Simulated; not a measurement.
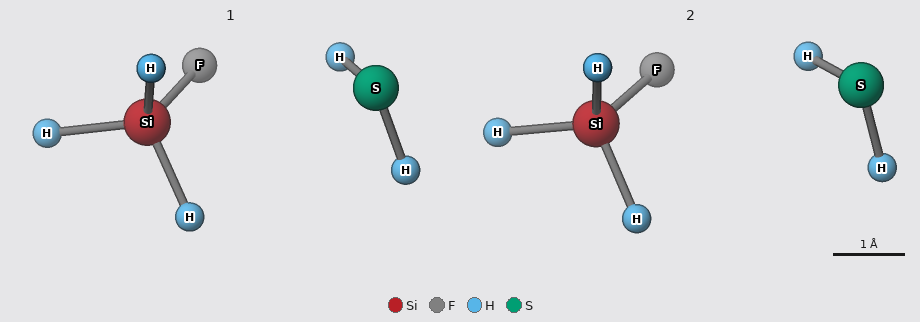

Two geometries of SiH$_{5}$SF, drawn at one scale. One is the start of a relaxation, the other its converged end. Style: ball-and-stick. Shown at a tilt.

The calculation used RKS PBE0-D4/6-31G* in the program. (no spin polarisation; force threshold 0.03 eV/Å; at most 50 steps)

### Which of the two is the end point?

Structure 2 is the relaxed one. The run was meant to prepare an end point of a later path (reaction) calculation, from a guessed geometry; whether the relaxed structure still is that end point isn't judged here. The energy falls by 1.46 kcal/mol in 6 geometry steps. Largest force component: 0.65 eV/Å at the start, 0.022 eV/Å at the end. The atom that moves furthest after the best rigid fit is the S atom (0.36 Å). Largest moves by element: S 0.36 Å, H 0.26 Å, Si 0.16 Å, F 0.08 Å. Among the contacts that change: H–S 1.375 → 1.346 Å, F–Si 1.607 → 1.619 Å.

Time and hardware: the PBE0-D4/6-31G* relaxation behind this (8 atoms in its input) took 19 s (wall time) on one thread of Arm Neoverse V1, with a peak memory of 0.13 GiB. The host was shared, so the time is rough. The program was a development build.
